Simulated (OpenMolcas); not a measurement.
# Single-point calculation of CH2NOSn (part 1 of 4)

- system: CH2NOSn, multiplicity 2
- method: CASSCF/ANO-RCC-VDZP, DKH2 (OpenMolcas 26.06)

The geometry comes from this level: PBE0-D4/def2-TZVP.

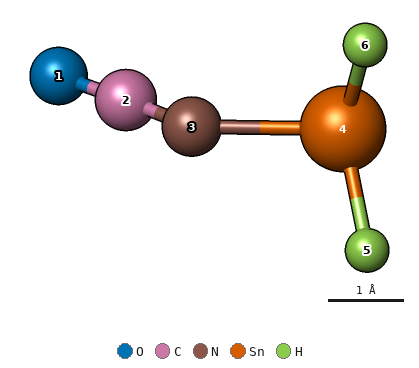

*The structure (ball-and-stick view, seen at a tilt; atoms are numbered from 1 in the order of the input). Sticks mark near contacts.*

Bond lengths as drawn: C–N 1.20 Å, C–O 1.17 Å, H–Sn 1.72 Å and N–Sn 2.03 Å.

Input file:
```
* CH2NOSn CASSCF
>>> EXPORT MOLCAS_PRINT=2
&GATEWAY
COORD
struct.xyz
BASIS
ANO-RCC-MB
GROUP
NoSym
&SEWARD
&RASSCF
FILEORB
$CurrDir/step1.RasOrb
ALTER
2
1 28 36
1 38 44
SPIN
2
NACTEL
3 0 0
INACTIVE
35
RAS2
3
ORBLISTING
Nothing
>>> COPY $Project.RunFile RUNFIL1
>>> COPY $Project.RasOrb INPORB
&GATEWAY
COORD
struct.xyz
BASIS
ANO-RCC-VDZP
GROUP
NoSym
RICD
&SEWARD
>>> COPY $Project.RunFile RUNFIL2
&EXPBAS
&RASSCF
FILEORB
$Project.ExpOrb
SPIN
2
NACTEL
3 0 0
INACTIVE
35
RAS2
3
ORBLISTING
Nothing
```

File struct.xyz:
```
6

O      1.570300    -2.129800     1.227400
C      1.069400    -1.201300     0.724700
N      0.608600    -0.217300     0.215700
Sn    -1.068500     0.526400    -0.649600
H     -0.474600     1.299100    -2.067100
H     -1.663100     1.659000     0.502600
```

Command:
```bash
export MOLCAS_MEM=1860
pymolcas step2.input > step2.log
```

Log:
```
--- Start Module: gateway ---

                                              &GATEWAY

                       available to each process: 1.9 GB of memory, 1 thread

++    Symmetry information:
      ---------------------

                    Character Table for C1

                             E
                    a        1  x, y, xy, Rz, z, xz, Ry, yz, Rx, I
--

++    Basis set information:
      ----------------------

      Basis set label: O.ANO-RCC...2S1P.

      Electronic valence basis set:
      ------------------
      Associated Effective Charge   8.000000 au
      Associated Actual Charge      8.000000 au
      Nuclear Model: Point charge

      Shell  nPrim  nBasis  Cartesian Spherical Contaminant
         s      14       2        X
         p       9       1        X

      Basis set label: C.ANO-RCC...2S1P.

      Electronic valence basis set:
      ------------------
      Associated Effective Charge   6.000000 au
      Associated Actual Charge      6.000000 au
      Nuclear Model: Point charge

      Shell  nPrim  nBasis  Cartesian Spherical Contaminant
         s      14       2        X
         p       9       1        X

      Basis set label: N.ANO-RCC...2S1P.

      Electronic valence basis set:
      ------------------
      Associated Effective Charge   7.000000 au
      Associated Actual Charge      7.000000 au
      Nuclear Model: Point charge

      Shell  nPrim  nBasis  Cartesian Spherical Contaminant
         s      14       2        X
         p       9       1        X

      Basis set label: SN.ANO-RCC...5S4P2D.

      Electronic valence basis set:
      ------------------
      Associated Effective Charge  50.000000 au
      Associated Actual Charge     50.000000 au
      Nuclear Model: Point charge

      Shell  nPrim  nBasis  Cartesian Spherical Contaminant
         s      22       5        X
         p      19       4        X
         d      13       2                 X

      Basis set label: H.ANO-RCC...1S.

      Electronic valence basis set:
      ------------------
      Associated Effective Charge   1.000000 au
      Associated Actual Charge      1.000000 au
      Nuclear Model: Point charge

      Shell  nPrim  nBasis  Cartesian Spherical Contaminant
         s       8       1        X
--

++    Molecular structure info:
      -------------------------

                    ************************************************
                    **** Cartesian Coordinates / bohr, angstrom ****
                    ************************************************

     Center  Label                x              y              z                     x              y              z
        1      O1               2.967437      -4.024739       2.319450              1.570300      -2.129800       1.227400
        2      C2               2.020873      -2.270128       1.369485              1.069400      -1.201300       0.724700
        3      N3               1.150087      -0.410637       0.407614              0.608600      -0.217300       0.215700
        4      SN4             -2.019172       0.994752      -1.227566             -1.068500       0.526400      -0.649600
        5      H5              -0.896864       2.454943      -3.906253             -0.474600       1.299100      -2.067100
        6      H6              -3.142804       3.135056       0.949776             -1.663100       1.659000       0.502600

                    ***************************************
                    *    InterNuclear Distances / bohr    *
                    ***************************************

               1 O1            2 C2            3 N3            4 SN4           5 H5            6 H6
    1 O1       0.000000
    2 C2       2.208410        0.000000
    3 N3       4.474327        2.267414        0.000000
    4 SN4      7.914725        5.807416        3.833163        0.000000
    5 H5       9.781537        7.659823        5.568753        3.250707        0.000000
    6 H6       9.511766        7.487037        5.594175        3.253347        5.393312        0.000000

                    *******************************************
                    *    InterNuclear Distances / angstrom    *
                    *******************************************

               1 O1            2 C2            3 N3            4 SN4           5 H5            6 H6
    1 O1       0.000000
    2 C2       1.168640        0.000000
    3 N3       2.367712        1.199864        0.000000
    4 SN4      4.188292        3.073152        2.028423        0.000000
    5 H5       5.176167        4.053404        2.946857        1.720200        0.000000
    6 H6       5.033410        3.961969        2.960310        1.721597        2.854018        0.000000

                    **************************************
                    *    Valence Bond Angles / degree    *
                    **************************************
                          Atom centers                 Phi
                      1 O1       2 C2       3 N3       177.04
--

            Nuclear Potential Energy            282.96684810 au

--- Stop Module: gateway /rc=_RC_ALL_IS_WELL_ ---

--- Start Module: seward ---

                                              &SEWARD

                       available to each process: 1.9 GB of memory, 1 thread

               SEWARD will generate:
                  Multipole Moment integrals up to order  2
                  Kinetic Energy integrals
                  Nuclear Attraction integrals (point charge)
                  One-Electron Hamiltonian integrals
                  Velocity integrals
                  Relativistic Douglas-Kroll-Hess integrals:
                    - Parametrization         : EXP
                    - DKH order of Hamiltonian: 2
                    - DKH order of Properties : 0
                         - multipole moment operators
                         - electric potential operators
                         - contact operators
                  Orbital angular momentum around ( -0.9661   0.1680  -0.5547 )
                  Velocity quadrupole around ( -0.9661   0.1680  -0.5547 )
                  Atomic mean-field integrals
                  Two-Electron Repulsion integrals

                   Integrals are discarded if absolute value <: 1.00E-14
                   Integral cutoff threshold is set to       <: 1.00E-16

            Nuclear Potential Energy            282.96684810 au

      Basis set specifications :
      Symmetry species         a
      Basis functions           44

--- Stop Module: seward /rc=_RC_ALL_IS_WELL_ ---
--- Module seward spent 9 seconds ---

--- Start Module: rasscf ---

                                              &RASSCF

                       available to each process: 1.9 GB of memory, 1 thread

      Header of the ONEINT file:
      --------------------------

      OrdInt status: non-squared

      Cartesian coordinates in angstrom:
      -----------------------------------------------------
      No.  Label        X            Y            Z
      -----------------------------------------------------
       1   O1         1.57030000  -2.12980000   1.22740000
       2   C2         1.06940000  -1.20130000   0.72470000
       3   N3         0.60860000  -0.21730000   0.21570000
       4   SN4       -1.06850000   0.52640000  -0.64960000
       5   H5        -0.47460000   1.29910000  -2.06710000
       6   H6        -1.66310000   1.65900000   0.50260000
      -----------------------------------------------------
      Nuclear repulsion energy =  282.96684810

++    Wave function specifications:
      -----------------------------

      Number of closed shell electrons          70
      Number of electrons in active shells       3
      Max number of holes in RAS1 space          0
      Max nr of electrons in RAS3 space          0
      Number of inactive orbitals               35
      Number of active orbitals                  3
      Number of secondary orbitals               6
      Spin quantum number                      0.5
      State symmetry                             1
--

++    Orbital specifications:
      -----------------------

      Symmetry species                           1
                                                 a
      Frozen orbitals                            0
      Inactive orbitals                         35
      Active orbitals                            3
      RAS1 orbitals                              0
      RAS2 orbitals                              3
      RAS3 orbitals                              0
      Secondary orbitals                         6
      Deleted orbitals                           0
      Number of basis functions                 44
--

++    CI expansion specifications:
      ----------------------------

      Number of CSFs                             8
      Number of determinants                     9
      Number of root(s) required                 1
      Root chosen for geometry opt.              1
      CI root used                               1

      highest root included in the CI            1
      max. size of the explicit Hamiltonian      8
--

++    Optimization specifications:
      ----------------------------

      RASSCF algorithm: Conventional
      Maximum number of macro iterations       200
      Maximum number of SX iterations          100
      Threshold for RASSCF energy            1.000E-08
      Threshold for max MO rotation          1.000E-01
      Threshold for max BLB element          1.000E-04
      Level shift parameter                  5.000E-01
      Make Quasi-Newton update
--

      The MO-coefficients are taken from the file:
      step1.RasOrb
      Title: RASSCF canonical orbitals for CASPT2

      Total molecular charge    0.00

      Molecular orbitals exchanged:
        In symmetry  1 :  28  36
        In symmetry  1 :  38  44

      ************************************************************************************************************************
      *                                            Wave function control section                                             *
      ************************************************************************************************************************

                                         RASSCF iterations: Energy and convergence statistics
                                         ----------------------------------------------------
```

The OpenMolcas run behind this (6 atoms in its input) took 52 s of wall time on one thread of Intel Xeon Platinum 8259CL (Skylake/Cascade Lake). The host was shared with other jobs.
